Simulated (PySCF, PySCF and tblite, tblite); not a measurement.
# C₈H₁₀FP: a path driven as rotation about a bond, and NMR exchange, part 2 of 2

PySCF and tblite. Atoms count from 0. The steps go on from the part before.

### 9 Barriers, rates and exchange

What the job is given:

```
{"job": {"smiles": "C=P1(C#CC)CC=C(F)C1", "charge": 0, "mult": 1, "motion": "rotation", "what": "heavy double bond", "atoms": [1, 0], "drives": [{"terms": [["t", [2, 1, 0, 10], 0.16666666666666666], ["t", [2, 1, 0, 11], 0.16666666666666666], ["t", [5, 1, 0, 10], 0.16666666666666666], ["t", [5, 1, 0, 11], 0.16666666666666666], ["t", [9, 1, 0, 10], 0.16666666666666666], ["t", [9, 1, 0, 11], 0.16666666666666666]], "by": 180, "n": 12}], "study": "path", "level": {"kind": "nmr", "xc": "B3LYP", "basis": "pcSseg-1"}, "fields": [80, 300, 700], "first": 1, "seed": 957, "kind": "path"}, "charge": 0, "multiplicity": 1}
C     -0.448874    -0.447264     2.353100
P     -0.398667    -0.085971     0.698805
C      1.083264    -0.708888     0.001389
C      2.129760    -1.143213    -0.411342
C      3.373152    -1.659330    -0.928015
C     -0.437881     1.744247     0.457581
C     -1.744460     2.009702    -0.216623
C     -2.307655     0.960096    -0.795837
F     -3.499709     1.024731    -1.426464
C     -1.620082    -0.357201    -0.753825
H     -1.308912     0.008530     2.837029
H     -0.368118    -1.510817     2.554812
H      3.517248    -2.683077    -0.584093
H      3.361148    -1.647923    -2.017682
H      4.202314    -1.047360    -0.574017
H     -0.354700     2.234814     1.430667
H      0.410023     2.062963    -0.158412
H     -2.183623     2.993488    -0.212437
H     -1.087005    -0.561921    -1.685683
H     -2.322371    -1.174924    -0.571990
```

Output:

```text
stationary points (kcal/mol above the start)
  n  kind          group   xTB      DFT    lowest mode
  0  minimum      C1       0.00     0.00     -10.6
  1  saddle       C1       4.21     4.55    -300.2
  2  minimum      C1      -1.96    -0.87       3.2

GFN2-xTB energies: T/K, barrier G, reaction G (kcal/mol), k forward, k back (1/s)
 150.00     3.58    -1.94   1.87e+07   2.82e+04
 200.00     3.62    -1.99   4.65e+08   3.14e+06
 250.00     3.66    -2.03   3.28e+09   5.52e+07
 298.15     3.71    -2.07   1.18e+10   3.59e+08
 350.00     3.78    -2.11   3.17e+10   1.54e+09
 400.00     3.86    -2.14    6.5e+10   4.41e+09
 500.00     4.04    -2.19   1.79e+11   1.97e+10

B3LYP/pcSseg-1 + D3(BJ) energies: T/K, barrier G, reaction G (kcal/mol), k forward, k back (1/s)
 150.00     3.93    -0.84   5.95e+06   3.56e+05
 200.00     3.96    -0.89   1.97e+08    2.1e+07
 250.00     4.00    -0.93   1.65e+09   2.52e+08
 298.15     4.06    -0.97   6.62e+09   1.28e+09
 350.00     4.12    -1.01   1.94e+10   4.55e+09
 400.00     4.20    -1.04   4.23e+10   1.14e+10
 500.00     4.38    -1.10   1.27e+11    4.2e+10
```

Hardware: 1 thread of Arm Neoverse V1, shared host.

Barriers by level (kcal/mol; entropies in cal/(mol K)). Zero-point and thermal terms come from xTB in every row. ΔG‡ leaves symmetry out; the rate counts one path; effective ΔG‡, where given, is the barrier that would give that rate by Eyring's equation alone:

```csv
level,ΔE‡,with zero-point,ΔH‡,ΔS‡,ΔG‡ (298 K),ΔE of reaction,k at 298 K (1/s),effective ΔG‡
GFN2-xTB,4.21,3.54,3.35,-1.2,3.71,-1.96,1.2e+10,3.71
B3LYP/pcSseg-1 + D3(BJ),4.55,3.88,3.69,-1.2,4.06,-0.87,6.6e+09,4.06
```

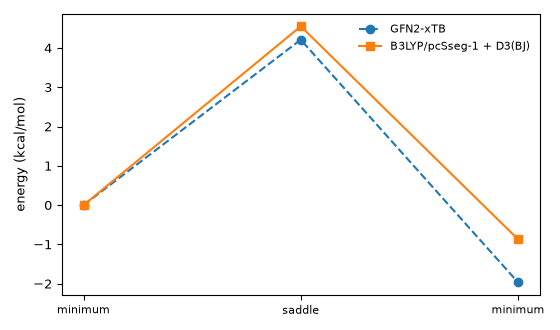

The xTB stationary points, at both levels.

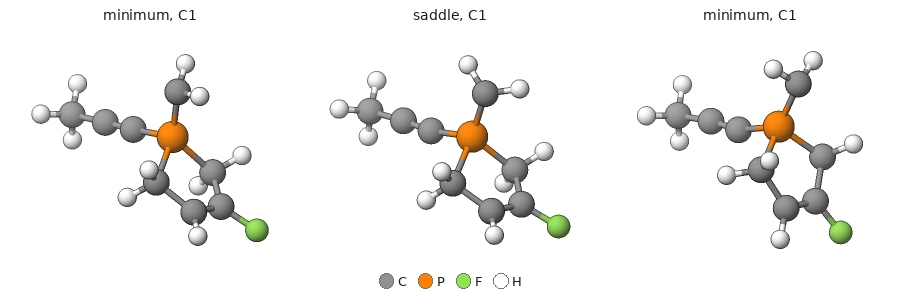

The stationary points in order.

Sites that the driver pairs across this motion, and where their lines would merge (no couplings; faster rotations or exchange between molecules can average them sooner):

```csv
nucleus,sites: shielding (ppm),proton frequency (MHz),spread (Hz),coalescence (K),lines at 298 K
19F,F8: 269.1; F8 (end): 275.1,700,3942,not given,–
13C,C2: 101.0; C2 (end): 94.5,700,1152,not given,–
13C,C3: 75.8; C3 (end): 70.4,700,949,not given,–
13C,C0: 170.2; C0 (end): 164.8,700,938,not given,–
31P,P1: 319.1; P1 (end): 316.6,700,705,not given,–
13C,C9: 135.0; C9 (end): 138.6,700,638,not given,–
1H,H19: 29.55; H19 (end): 28.94,700,425,not given,–
13C,C5: 140.8; C5 (end): 142.4,700,282,not given,–
```

A dash: the driver gave no coalescence for this row (it judged the minor form too scarce).

Rows that set an atom against itself at the end compare its shielding in the two forms.

### 10 Nudged elastic band, band settings drawn wide

What the job is given:

```
{"job": {"images": 5, "spring": 3.0, "start": "scan", "climb": true, "fmax": 0.1, "method": "GFN2-xTB", "steps": 200, "xc": "GFN2-xTB", "basis": "xTB", "kind": "neb"}, "charge": 0, "multiplicity": 1}
C     -0.448874    -0.447264     2.353100
P     -0.398667    -0.085971     0.698805
C      1.083264    -0.708888     0.001389
C      2.129760    -1.143213    -0.411342
C      3.373152    -1.659330    -0.928015
C     -0.437881     1.744247     0.457581
C     -1.744460     2.009702    -0.216623
C     -2.307655     0.960096    -0.795837
F     -3.499709     1.024731    -1.426464
C     -1.620082    -0.357201    -0.753825
H     -1.308912     0.008530     2.837029
H     -0.368118    -1.510817     2.554812
H      3.517248    -2.683077    -0.584093
H      3.361148    -1.647923    -2.017682
H      4.202314    -1.047360    -0.574017
H     -0.354700     2.234814     1.430667
H      0.410023     2.062963    -0.158412
H     -2.183623     2.993488    -0.212437
H     -1.087005    -0.561921    -1.685683
H     -2.322371    -1.174924    -0.571990
```

Output:

```text
image   E - E0 / eV
  0       0.0000
  1       0.1831
  2      -0.0457
  3      -0.0608
  4      -0.0852
```

Hardware: 1 thread of Arm Neoverse V1, shared host.

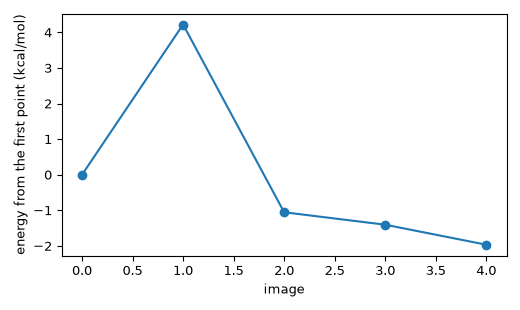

Energy along the band.

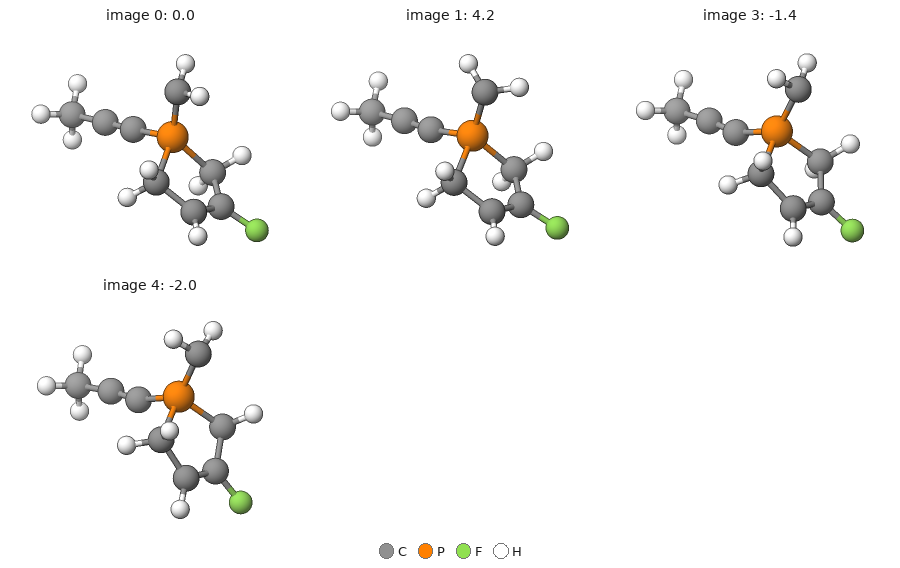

Images along the band, with energies in kcal/mol.

### 11 Results

This closing draws on all 2 parts.

| quantity | value |
| --- | --- |
| barrier (B3LYP/pcSseg-1 + D3(BJ)) | ΔE‡ 4.5, ΔG‡(298 K) 4.1 kcal/mol |
| barrier (GFN2-xTB) | ΔE‡ 4.2 kcal/mol |
| rate at 298 K | 6.6e+09 s⁻¹ |
| end of the path | -0.9 kcal/mol from the start |

The barrier is 4.5 kcal/mol at the DFT level (xTB: 4.2); with thermal terms and the count of paths the DFT value gives a rate of 6.6e+09 s⁻¹ at 298 K. An error of 1.4 kcal/mol changes that rate tenfold.
